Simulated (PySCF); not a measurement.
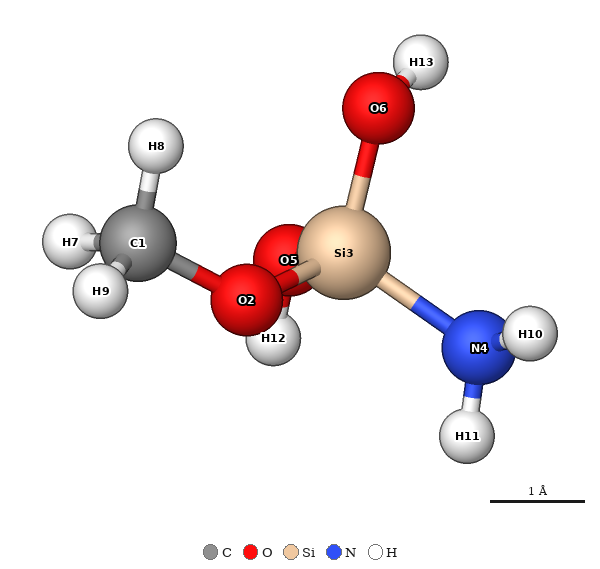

*The starting structure (ball-and-stick view, seen at a tilt; atoms are numbered from 1 in the order of the input).*

Run report: CH$_{7}$NO$_{3}$Si, geometry relaxation

The run: geometry relaxation of CH$_{7}$NO$_{3}$Si, SMILES CO[Si](N)(O)O. Method and program: PBE0-D3(BJ)/def2-SVP geometry optimisation, gas phase (PySCF 2.14.0).

**The program's output**
```
step   0  E = -611.58548747  max force = 0.054731
step   1  E = -611.59264083  max force = 0.012222
step   2  E = -611.59341198  max force = 0.004175
step   3  E = -611.59353154  max force = 0.001471
step   4  E = -611.59357311  max force = 0.000837
step   5  E = -611.59360555  max force = 0.000687
step   6  E = -611.59362221  max force = 0.000489
step   7  E = -611.59363156  max force = 0.000227
optimisation converged
```

**Trajectory as extended XYZ (Å, eV, eV/Å), 8 frames, from step=0 to step=7**
```
13
Properties=species:S:1:pos:R:3:forces:R:3 step=0 energy=-16642.08878
C    -1.5201   -1.2700   -0.5883   -0.3758   1.9361  -0.1203
O    -0.2176   -0.9613   -0.2485    0.4880  -0.6020  -0.0302
Si    0.3546    0.4479    0.3168    2.4976  -0.0572   0.5981
N     2.0323    0.1915    0.8429   -2.8144   0.9118   1.3090
O     0.3440    1.6560   -0.7812   -0.7439   0.5093   0.0925
O    -0.5641    0.9429    1.5555   -0.7084  -0.3144   0.6114
H    -1.8424   -0.6520   -1.4545   -0.0929  -0.3248   0.0211
H    -2.1936   -1.0222    0.2366   -0.3653  -0.0985   0.2482
H    -1.5968   -2.2999   -0.8208   -0.1626  -1.5024  -0.4023
H     2.1113   -0.3934    1.6711    0.0899  -0.0174  -0.1024
H     2.6576   -0.1036    0.1595    1.5192  -0.7405  -1.5188
H     0.9117    1.6118   -1.5327    0.5779  -0.0518  -0.7476
H    -0.4711    1.8354    1.8759    0.0906   0.3520   0.0413
13
Properties=species:S:1:pos:R:3:forces:R:3 step=1 energy=-16642.28344
C    -1.4894   -1.3109   -0.5378    0.0828  -0.4786  -0.0251
O    -0.1571   -1.0501   -0.1828    0.1839   0.0187   0.0963
Si    0.3879    0.4229    0.3344   -0.0069   0.2278  -0.1124
N     2.0535    0.4159    0.7984   -0.0778  -0.3518  -0.6285
O     0.1651    1.5593   -0.8557    0.0685  -0.0311  -0.1110
O    -0.5845    0.8476    1.5970    0.0617   0.1116   0.0947
H    -1.7943   -0.7493   -1.4349   -0.0098   0.0960  -0.0700
H    -2.1878   -1.0654    0.2788   -0.0062   0.0360   0.0317
H    -1.5896   -2.3956   -0.7646    0.0271   0.3590   0.0778
H     2.2635   -0.0771    1.6567    0.0361  -0.0978   0.2039
H     2.7152    0.0971    0.0795   -0.2650   0.2117   0.3547
H     0.7577    1.5321   -1.6145   -0.0967   0.0078   0.1399
H    -0.5464    1.7722    1.8639    0.0024  -0.1094  -0.0521
13
Properties=species:S:1:pos:R:3:forces:R:3 step=2 energy=-16642.30442
C    -1.4699   -1.3178   -0.5362   -0.0111  -0.0704  -0.0399
O    -0.1432   -1.0440   -0.1780    0.0734  -0.0244   0.0438
Si    0.3758    0.4385    0.3281    0.0017   0.1546  -0.0390
N     2.0289    0.3910    0.7915    0.0654  -0.2147  -0.0786
O     0.1549    1.5753   -0.8609   -0.0442  -0.0421   0.0386
O    -0.5792    0.8643    1.6034    0.0068   0.0064   0.0052
H    -1.7729   -0.7526   -1.4359   -0.0209   0.0048   0.0037
H    -2.1699   -1.0684    0.2794   -0.0194   0.0039  -0.0042
H    -1.5653   -2.3939   -0.7582    0.0068   0.0604   0.0096
H     2.2281   -0.1125    1.6525   -0.0245   0.0358  -0.0192
H     2.6926    0.0843    0.0825   -0.0260   0.0842   0.0862
H     0.7462    1.5471   -1.6170   -0.0007  -0.0003   0.0086
H    -0.5326    1.7873    1.8671   -0.0073   0.0018  -0.0147
13
Properties=species:S:1:pos:R:3:forces:R:3 step=3 energy=-16642.30767
C    -1.4644   -1.3192   -0.5385   -0.0018   0.0431  -0.0134
O    -0.1393   -1.0416   -0.1732   -0.0296  -0.0316   0.0078
Si    0.3748    0.4440    0.3286    0.0382   0.0480   0.0059
N     2.0268    0.3759    0.7913   -0.0175  -0.0757   0.0144
O     0.1445    1.5789   -0.8582   -0.0198  -0.0113   0.0334
O    -0.5759    0.8721    1.6061    0.0068  -0.0097   0.0077
H    -1.7675   -0.7543   -1.4390    0.0025  -0.0028   0.0102
H    -2.1712   -1.0712    0.2724    0.0025  -0.0023  -0.0015
H    -1.5556   -2.3925   -0.7603    0.0000  -0.0377  -0.0109
H     2.2192   -0.1281    1.6529   -0.0191   0.0293  -0.0128
H     2.7010    0.0862    0.0902    0.0355   0.0320  -0.0148
H     0.7319    1.5516   -1.6166    0.0126   0.0018  -0.0198
H    -0.5307    1.7968    1.8629   -0.0104   0.0168  -0.0063
13
Properties=species:S:1:pos:R:3:forces:R:3 step=4 energy=-16642.30881
C    -1.4642   -1.3192   -0.5417    0.0073   0.0431  -0.0019
O    -0.1405   -1.0435   -0.1691   -0.0354  -0.0112   0.0073
Si    0.3755    0.4430    0.3310    0.0252  -0.0087   0.0072
N     2.0267    0.3680    0.7921   -0.0311  -0.0218   0.0180
O     0.1402    1.5773   -0.8543    0.0062   0.0066  -0.0017
O    -0.5726    0.8740    1.6095    0.0083  -0.0090   0.0146
H    -1.7629   -0.7509   -1.4413    0.0023  -0.0024   0.0029
H    -2.1747   -1.0728    0.2665    0.0025  -0.0063  -0.0002
H    -1.5548   -2.3920   -0.7672   -0.0017  -0.0289  -0.0094
H     2.2173   -0.1328    1.6551   -0.0005   0.0128  -0.0007
H     2.7115    0.0956    0.0951    0.0249   0.0169  -0.0193
H     0.7245    1.5507   -1.6155    0.0011   0.0017  -0.0091
H    -0.5322    1.8013    1.8584   -0.0092   0.0072  -0.0076
13
Properties=species:S:1:pos:R:3:forces:R:3 step=5 energy=-16642.30969
C    -1.4660   -1.3174   -0.5462    0.0104   0.0122   0.0009
O    -0.1440   -1.0477   -0.1641   -0.0186   0.0088   0.0096
Si    0.3770    0.4384    0.3348    0.0021  -0.0353  -0.0038
N     2.0270    0.3613    0.7949   -0.0265   0.0066   0.0131
O     0.1390    1.5722   -0.8501    0.0217   0.0141  -0.0204
O    -0.5689    0.8720    1.6143    0.0065  -0.0047   0.0139
H    -1.7586   -0.7420   -1.4432    0.0013   0.0014  -0.0015
H    -2.1808   -1.0759    0.2596    0.0022  -0.0048   0.0016
H    -1.5575   -2.3892   -0.7804   -0.0018  -0.0028  -0.0043
H     2.2201   -0.1339    1.6599    0.0139  -0.0008   0.0031
H     2.7246    0.1126    0.1019    0.0028   0.0064  -0.0088
H     0.7192    1.5454   -1.6148   -0.0080  -0.0009   0.0023
H    -0.5373    1.8027    1.8519   -0.0059  -0.0003  -0.0056
13
Properties=species:S:1:pos:R:3:forces:R:3 step=6 energy=-16642.31014
C    -1.4676   -1.3150   -0.5500    0.0031  -0.0056  -0.0007
O    -0.1467   -1.0515   -0.1607    0.0019   0.0094   0.0096
Si    0.3779    0.4334    0.3380   -0.0088  -0.0252  -0.0096
N     2.0267    0.3580    0.7989   -0.0132   0.0112   0.0112
O     0.1412    1.5670   -0.8480    0.0179   0.0114  -0.0136
O    -0.5678    0.8681    1.6177    0.0022   0.0002   0.0049
H    -1.7560   -0.7306   -1.4423   -0.0006   0.0033  -0.0019
H    -2.1846   -1.0802    0.2559    0.0004  -0.0024   0.0011
H    -1.5605   -2.3846   -0.7949    0.0007   0.0094  -0.0011
H     2.2250   -0.1331    1.6647    0.0145  -0.0062   0.0014
H     2.7321    0.1278    0.1076   -0.0076   0.0013  -0.0027
H     0.7187    1.5380   -1.6146   -0.0081  -0.0039   0.0038
H    -0.5445    1.8014    1.8463   -0.0025  -0.0027  -0.0022
13
Properties=species:S:1:pos:R:3:forces:R:3 step=7 energy=-16642.31040
C    -1.4681   -1.3127   -0.5530   -0.0040  -0.0103  -0.0034
O    -0.1479   -1.0541   -0.1588    0.0117   0.0007   0.0076
Si    0.3780    0.4297    0.3408   -0.0089  -0.0040  -0.0078
N     2.0256    0.3566    0.8040   -0.0001   0.0082   0.0110
O     0.1453    1.5630   -0.8469    0.0080   0.0069  -0.0001
O    -0.5695    0.8650    1.6191   -0.0022   0.0033  -0.0048
H    -1.7550   -0.7181   -1.4392   -0.0010   0.0032  -0.0001
H    -2.1862   -1.0871    0.2544    0.0002  -0.0007   0.0002
H    -1.5612   -2.3795   -0.8103    0.0018   0.0091  -0.0006
H     2.2297   -0.1333    1.6690    0.0072  -0.0072  -0.0026
H     2.7349    0.1395    0.1125   -0.0082  -0.0007  -0.0006
H     0.7208    1.5300   -1.6147   -0.0049  -0.0057   0.0001
H    -0.5527    1.7998    1.8416    0.0004  -0.0027   0.0011
```

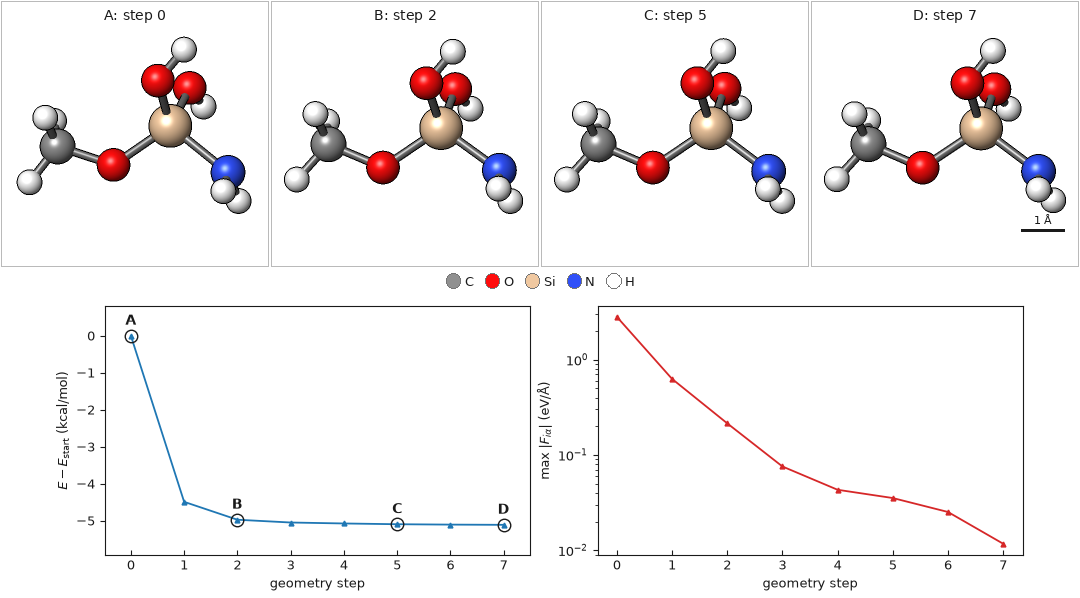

*Frames of the relaxation (ball-and-stick view, seen at a tilt) above the curves, on which the letters mark them (steps are counted from 0).*

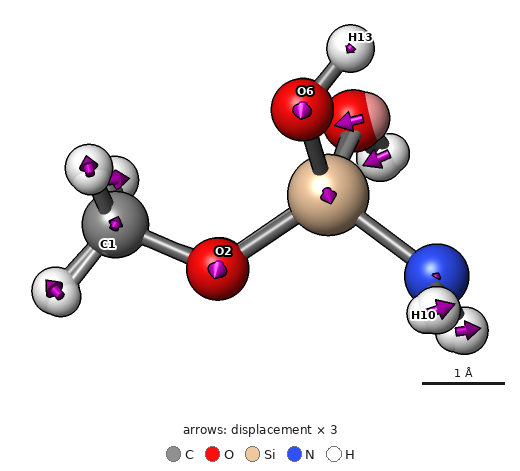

*Start (faint) and end (solid) with the displacements as pink arrows, magnified 3 times (ball-and-stick view, seen at a tilt). The two geometries are laid on each other by the best rigid fit.*

The energy falls by 5.11 kcal/mol in 7 geometry steps. The largest force component goes from 2.8 to 0.012 eV/Å. The largest moves after the best rigid fit, 0.13 Å, are those of O5, H10 and H12. Largest moves by element: O 0.13 Å, H 0.13 Å, Si 0.08 Å, C 0.06 Å, N 0.03 Å. Distances before and after: Si3–N4 1.777 → 1.713 Å, C1–H9 1.059 → 1.101 Å, N4–H11 0.972 → 1.014 Å, O2–Si3 1.623 → 1.652 Å. Among the angles that change: C1–O2–Si3 127.8° → 123.4°, Si3–O6–H13 119.2° → 115.2°, Si3–N4–H11 116.3° → 119.8°. (Atoms are counted from 1 in the order of the input.)

The run was set up as follows.

**The input**
```
{"job": {"xc": "PBE0", "basis": "def2-SVP", "d3": "d3bj", "grid": 1, "shake": 0.01, "kind": "geom"}, "charge": 0, "multiplicity": 1}
C     -1.520090    -1.270010    -0.588280
O     -0.217590    -0.961290    -0.248460
Si     0.354580     0.447890     0.316780
N      2.032340     0.191460     0.842860
O      0.343980     1.655980    -0.781190
O     -0.564120     0.942860     1.555540
H     -1.842390    -0.651970    -1.454500
H     -2.193650    -1.022200     0.236630
H     -1.596820    -2.299850    -0.820770
H      2.111330    -0.393400     1.671150
H      2.657640    -0.103610     0.159540
H      0.911740     1.611830    -1.532700
H     -0.471130     1.835430     1.875890
```

The first line tells a small driver script what to run in PySCF; the rest is the geometry in Å.

Launched with:
```bash
OMP_NUM_THREADS=1 python <driver script> task.json out
```

**Key numbers**

```tsv
quantity	value
outcome	converged
total energy	−611.593632 hartree
dipole moment	1.70 D
point group	C1
hardware	1 CPU thread, shared host
wall time	44 s
peak memory	0.52 GiB
```

Hardware used: one thread of Arm Neoverse V1. The machine was shared with other jobs.
